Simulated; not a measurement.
# Single-point calculation of FrF

FrF (F-43m, 2 atoms in the cell), computed with DFT PBE, scalar-relativistic, plane waves, PAW, no spin polarisation.

The structure was built on a prototype by a generator; it need not be a known phase. It belongs to a series of runs on one base structure; here: volume 39.412 Å³/atom.

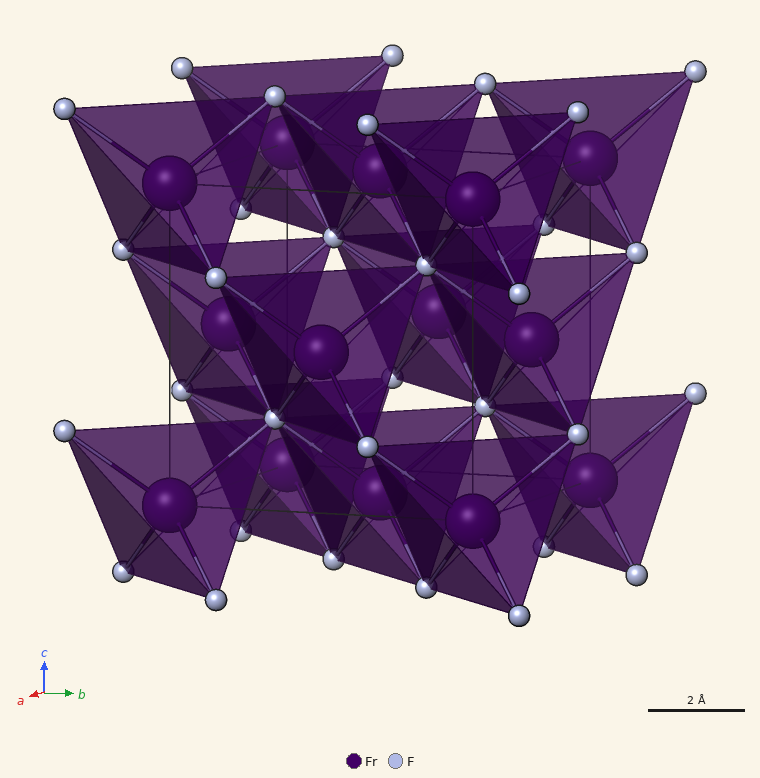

The structure as given in the input (polyhedral view of the cell 4 times as large as that of the calculation, set on its symmetry axes, seen slightly off an axis; polyhedra are completed across the faces of the cell).

### Input
```yaml
crystal:
  lattice:
    - [0.0, 3.4031205054, 3.4031205054]
    - [3.4031205054, 0.0, 3.4031205054]
    - [3.4031205054, 3.4031205054, 0.0]
  atoms:
    - { symbol: Fr, position: [0.0, 0.0, 0.0] }
    - { symbol: F, position: [0.25, 0.25, 0.25] }
basis:
  ecutwfc: 600
  ecutrho_ratio: 5
kpoints:
  mp_grid: { grid: [4, 4, 4] }
hamiltonian:
  xc: pbe
scf:
  occupations: { method: gaussian, width: 0.05 }
output:
  forces: true
  stress: true
  eigenvalues: true
```

Hardware: 4 threads of Intel Xeon @ 2.50GHz (Skylake/Cascade Lake), 12 GiB of memory available, shared host.

Run as:
```bash
dft run input.yaml --threads 4 --pin off --max-ram 9216MiB --backend cpu --events-out ev --progress --plain --runs-dir out
```

### What the program printed
```
Engine: dft, x86_64-unknown-linux-gnu
Pseudopotentials: kind: paw
Pseudopotential: Fr, paw, valence charge 19, recommended cutoff 480 eV (normal), Fr.paw
Pseudopotential: F, paw, valence charge 7, recommended cutoff 420 eV (normal), F.paw
Functional definition: PBE
  parameter kappa = 0.804
  parameter beta = 0.06672455060314922
  exchange = pbe_x(kappa = kappa, mu = beta*pi^2/3)
  correlation = pbe_c(beta = beta)
Crystal: 2 atoms, lattice volume = 78.825 Å³
Basis set: ecut = 600 eV, 2685 PW (Γ), exchange–correlation on 90×90×90 points (8 copies of the dense FFT grid, shifted against one another)
Bands: 17, of which v1, the nominal top of the filled ones, is band 13 counted from 1 (12 counted from 0)
Symmetry: 24 space group operations
Space group: F-43m (ITA 216), of the structure as read, at distance tolerance 4.3e-5 Å
k-points: 8 of 64 (time reversal used)
Non-local potential: Fr, projectors of the file, l = 0: 3, l = 1: 3, l = 2: 3, l = 3: 3
Non-local potential: F, projectors of the file, l = 0: 2, l = 1: 2, l = 2: 1
PAW form: soft (Blöchl's): semilocal exchange-correlation on the pseudo side does not see the compensation charge
PAW one-centre angular grid: Fr, 590 points (default); XC on 64 Gauss nodes
PAW one-centre angular grid: F, 110 points (default); XC on 64 Gauss nodes
Initial density: superposition of atomic densities (chi_scale 0.1, normalization cell, long waves kept (reshape's long-wave potential 0.00 eV rms))
Initial wavefunctions: pseudopotential atomic-orbital guess
Functional: x = pbe(κ = 0.804, μ = 0.2195149727645171), c = pbe(β = 0.06672455060314922)
SCF iter   1: F=—  HF=-15533.886729 eV  |F-HF|=—  |Δ(HF+E_count)|=         —  Δρ=2.77e-1  dr2=6.26e1  ethr=3.10e-3  ⟨swp⟩=6.4  Hψ=824  notcnv=0
preconditioner: auto → LDOS  [insulator: Δε(μ)=0.491 eV  Ē_g=8.902 eV  σ=0.050 eV  W_gap=0.84  n_scr=14 (ndim 8)  ℏωp=14.5 eV  f_vac=0.164  D(μ)=1.42/eV (n_scr^D=8)  ε∞_Penn≈3.6  β→1.0]
SCF iter   2: F=—  HF=-15525.755303 eV  |F-HF|=—  |Δ(HF+E_count)|=    8.13e0  Δρ=1.16e-1  dr2=4.59e0  ethr=3.10e-3  ⟨swp⟩=4.4  Hψ=461  notcnv=0
preconditioner: auto → none  [insulator: Δε(μ)=5.655 eV  Ē_g=11.112 eV  σ=0.050 eV  W_gap=1.00  n_scr=14 (ndim 8)  ℏωp=14.5 eV  f_vac=0.092  D(μ)=0.00/eV (n_scr^D=0)  ε∞_Penn≈2.7  β→0.5]
SCF iter   3: F=—  HF=-15524.837973 eV  |F-HF|=—  |Δ(HF+E_count)|=   9.17e-1  Δρ=3.14e-2  dr2=6.66e-1  ethr=3.10e-3  ⟨swp⟩=2.1  Hψ=251  notcnv=0
SCF iter   4: F=—  HF=-15524.760202 eV  |F-HF|=—  |Δ(HF+E_count)|=   7.78e-2  Δρ=7.01e-3  dr2=6.99e-2  ethr=2.56e-3  ⟨swp⟩=2.1  Hψ=249  notcnv=0
SCF iter   5: F=—  HF=-15524.757029 eV  |F-HF|=—  |Δ(HF+E_count)|=   3.17e-3  Δρ=2.76e-3  dr2=7.24e-3  ethr=2.69e-4  ⟨swp⟩=3.0  Hψ=255  notcnv=0
SCF iter   6: F=—  HF=-15524.755236 eV  |F-HF|=—  |Δ(HF+E_count)|=   1.79e-3  Δρ=7.12e-4  dr2=6.06e-4  ethr=2.78e-5  ⟨swp⟩=2.0  Hψ=230  notcnv=0
SCF iter   7: F=—  HF=-15524.755055 eV  |F-HF|=—  |Δ(HF+E_count)|=   1.81e-4  Δρ=1.87e-4  dr2=3.49e-5  ethr=2.33e-6  ⟨swp⟩=2.0  Hψ=160  notcnv=0
SCF iter   8: F=—  HF=-15524.755099 eV  |F-HF|=—  |Δ(HF+E_count)|=   4.46e-5  Δρ=3.18e-5  dr2=8.85e-7  ethr=1.34e-7  ⟨swp⟩=2.0  Hψ=190  notcnv=0
SCF iter   9: F=—  HF=-15524.755099 eV  |F-HF|=—  |Δ(HF+E_count)|=   2.50e-7  Δρ=1.02e-5  dr2=1.04e-7  ethr=3.85e-10  ⟨swp⟩=7.0  Hψ=776  notcnv=0
SCF iter  10: F=-15524.755099 eV  HF=-15524.755099 eV  |F-HF|=1.64e-11  |Δ(HF+E_count)|=   3.00e-8  Δρ=3.86e-7  dr2=6.60e-11  ethr=3.85e-10  ⟨swp⟩=5.0  Hψ=450  notcnv=0
SCF 1 converged in 10 iterations: F = -15524.755099 eV  dr2 = 6.60e-11
  greatest PAW one-centre occupation: 0.994 electrons in one spin orbital (limit 2), on the Fr atom at site 0 (counted from 0), in its partial waves of l = 2
```

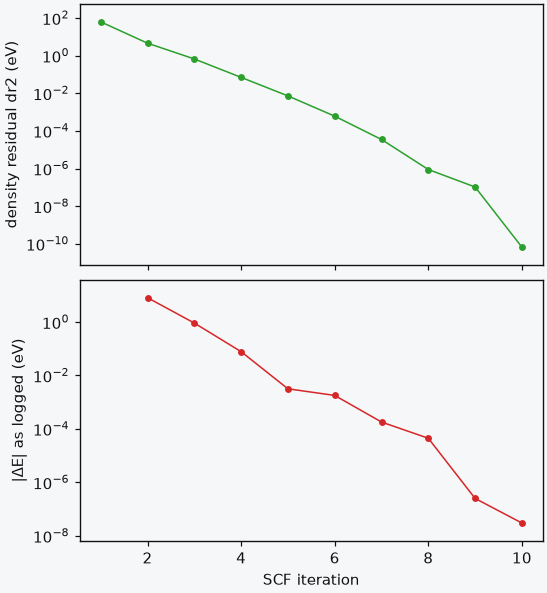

Convergence of the self-consistent field: density residual dr2 and size of the energy change against the SCF iteration. The residual falls at every step.

```
SCF converged after 10 iterations
Free energy (F): -15524.755099 eV
Harris-Foulkes:  -15524.755099 eV  (|F-HF|=1.64e-11)
Internal energy: -15524.755099 eV  (E = F + TS)
E sigma→0 (E₀):  -15524.755099 eV
Fermi energy:    4.168147 eV
--- Per-component energies (eV) ---
  E_band       = -545.903670
  E_kinetic    = 465.274191
  E_local      = -3582.782725  (includes V_loc(G=0)·N_el)
  E_nonlocal   = 435.088172
  E_hartree    = 1441.452363
  E_xc         = -665.931960
  E_vxc        = -272.025654  (∫ρ·V_xc dr)
  E_paw        = -11403.709641  (= ΣΔE_a)
  E_vpaw       = -474.362567  (= ΣTr[D̂ρ^β])
  E_aug_tail   = 0.000247  (compensation charges beyond the density's cutoff)
  E_ewald      = -2214.145747
  E_smearing   = -0.000000  (= −TS)
  E_closure    = -0.000000  (closes the sum)
  Σ components = -15524.755099   (vs F -15524.755099, Δ=0.00e0)
--- Forces (eV/Å), atoms counted from 1 ---
  atom   1  Fr     0.00000000    -0.00000000     0.00000000
  atom   2  F     -0.00000000     0.00000000    -0.00000000
  max |Σ_I F_I| component: 7.40e-17 eV/Å
--- Stress (GPa, compression-positive) ---
        0.006383      -0.000000      -0.000000
        0.000000       0.006383       0.000000
       -0.000000       0.000000       0.006383
  P = ⅓ Tr σ = 0.0064 GPa (0.064 kbar)
--- Band table (eV; the first three rows and the last of 8) ---
  k-point 0: bands = ["-47.3606", "-47.3606", "-47.3578", "-47.3578", "-47.3578", "-18.4923", "-16.4753", "-2.0088", "-2.0088", "-2.0088", "1.7058", "1.7058", "1.7058", "6.1603", "11.4263", "11.4263", "11.4263"]
  k-point 1: bands = ["-47.3606", "-47.3606", "-47.3578", "-47.3578", "-47.3578", "-18.4425", "-16.5287", "-2.3039", "-2.0902", "-2.0902", "1.7906", "1.8074", "1.8074", "7.2439", "10.6284", "10.9362", "10.9362"]
  k-point 2: bands = ["-47.3606", "-47.3606", "-47.3578", "-47.3578", "-47.3578", "-18.3897", "-16.5851", "-2.5765", "-2.1667", "-2.1667", "1.9001", "1.9001", "1.9444", "8.2112", "10.2550", "10.6694", "10.6694"]
  k-point 7: bands = ["-47.3606", "-47.3605", "-47.3578", "-47.3578", "-47.3577", "-18.3532", "-16.6240", "-2.5904", "-2.4225", "-2.1454", "1.6598", "2.1185", "2.1338", "8.8033", "9.1345", "10.9503", "11.9160"]
```

### Summary

| quantity | value |
| --- | --- |
| outcome | converged |
| space group (tolerance 0.01 Å) | F-43m (216) |
| electrons treated | 26 |
| free energy | −15524.7551 eV |
| Fermi energy | 4.168 eV |
| gap on the k-point mesh | 3.99 eV |
| pressure | 0.01 GPa |
| largest force (length of the vector) | under 0.001 eV/Å |
| wall time | 1.2 s (CPU time 4.1 s) |
| peak memory | 0.53 GiB |

Spin–orbit coupling is left out, which matters for Fr.
